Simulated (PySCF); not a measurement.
# C2H7BrO2Si2···CH4O···CH4O···CH4O: what the fields show

Input

```
{"job": {"kind": "inter", "xc": "PBE0", "basis": "def2-SVP", "disp": "d3bj", "pairs": true}, "charge": 0, "multiplicity": 1, "parts": [{"atoms": "0-13", "charge": 0, "multiplicity": 1}, {"atoms": "14-19", "charge": 0, "multiplicity": 1}, {"atoms": "20-25", "charge": 0, "multiplicity": 1}, {"atoms": "26-31", "charge": 0, "multiplicity": 1}]}
O     -0.840172     1.079963     2.616210
Si     0.140208     0.154249     1.757774
C     -0.481211    -1.567059     1.231613
C      0.136108    -1.890809    -0.135937
Si     0.320873    -0.228327    -1.028303
Br     2.313302    -0.036975    -1.955164
O      0.287611     0.798899     0.229325
H     -1.807985     0.931967     2.716694
H      1.460130     0.232393     2.353978
H     -1.568023    -1.522834     1.116582
H     -0.270200    -2.360885     1.948222
H      1.121602    -2.343725     0.005363
H     -0.465425    -2.618945    -0.680477
H     -0.674442     0.214605    -1.982999
C     -3.763858    -0.599342     3.391948
O     -3.445291     0.581523     2.690737
H     -3.082516    -1.415675     3.134143
H     -3.666038    -0.378522     4.453633
H     -4.791561    -0.912448     3.187588
H     -3.513769     0.408344     1.723381
C     -2.089099     3.602416     0.707093
O     -1.828224     2.565956    -0.218480
H     -1.367311     4.415355     0.592690
H     -3.086587     3.979625     0.486507
H     -2.057429     3.233269     1.734675
H     -0.968419     2.169441    -0.002136
C     -4.421979     0.304154    -0.808262
O     -3.270998     0.271954     0.004864
H     -4.155515     0.379697    -1.865827
H     -4.961422    -0.629157    -0.645043
H     -5.071360     1.144171    -0.544211
H     -2.774884     1.112651    -0.129622
```

Launched as:

```sh
OMP_NUM_THREADS=1 python cluster_run.py task.json out
```

Geometry: GFN2-xTB.

Theory: PBE0-D3(BJ)/def2-SVP, SCF density, gas phase in PySCF.

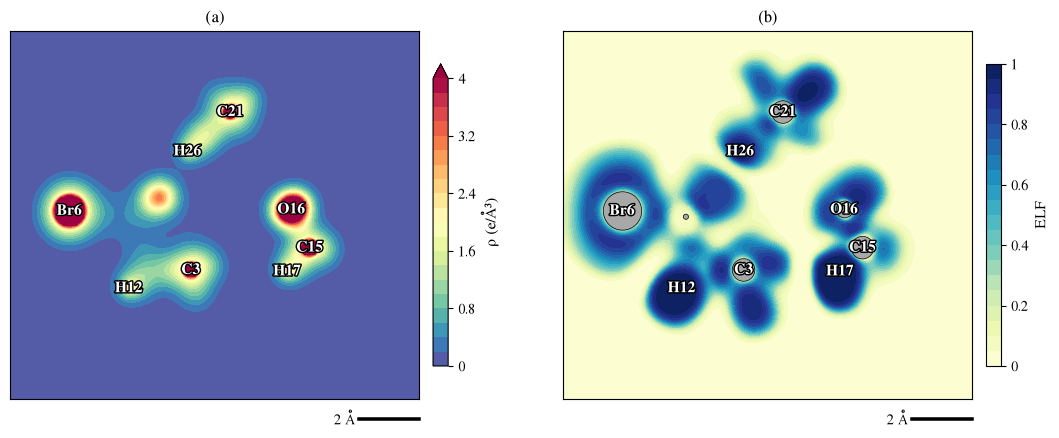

Figure 1. (a) electron density; (b) ELF on the plane of atoms O16, C15 and H17. Grey discs cover the atomic cores in the ELF map.

Read the bonding off the picture.

The plane passes through C, Br, H and O nuclei. C–O (1.41 Å): the density is about 2.1 e/Å³ at the midpoint, with its minimum of 1.7 e/Å³ about 0.5 Å from C; the ELF peaks at about 0.90 between the atoms, as expected for a polar covalent bond. The ELF also peaks beside Br6 and O16, away from the bonds: lone-pair regions.

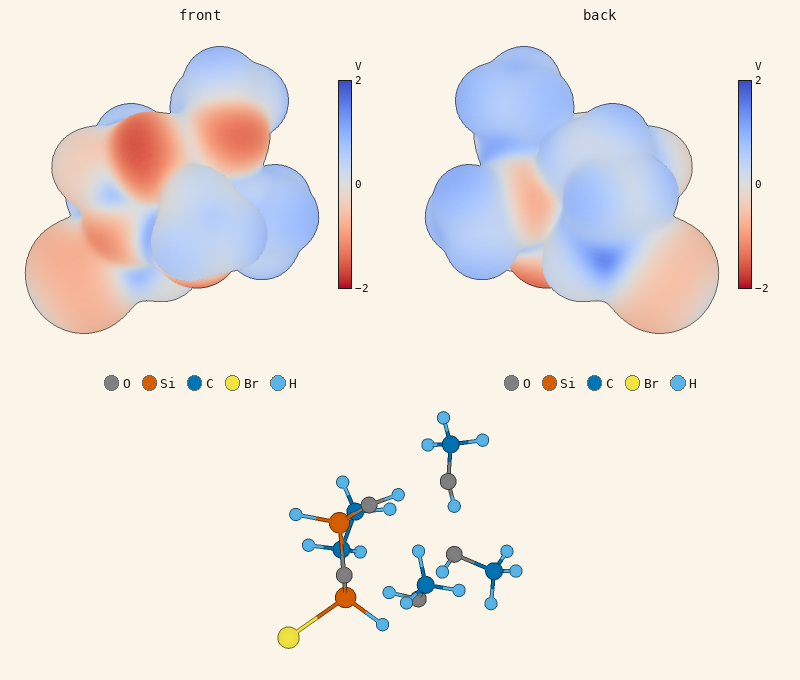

Figure 2. The molecular electrostatic potential painted on the density surface at 0.002 e/bohr³, seen from the front and from behind; red is negative and blue positive. The bare structure is drawn below in the same view.

Describe the electrostatic potential map.

The most negative region (about −1.5 V) lies over O1, the most positive (about +1.2 V) over Si2 and Si5. O1 is a likely acceptor of a hydrogen bond.

Cost: the PySCF run behind this (32 atoms in its input) needed 6.3 min (wall time) on one thread of Arm Neoverse V1, with a peak memory of 1.5 GiB. The host was shared, so the time is rough.
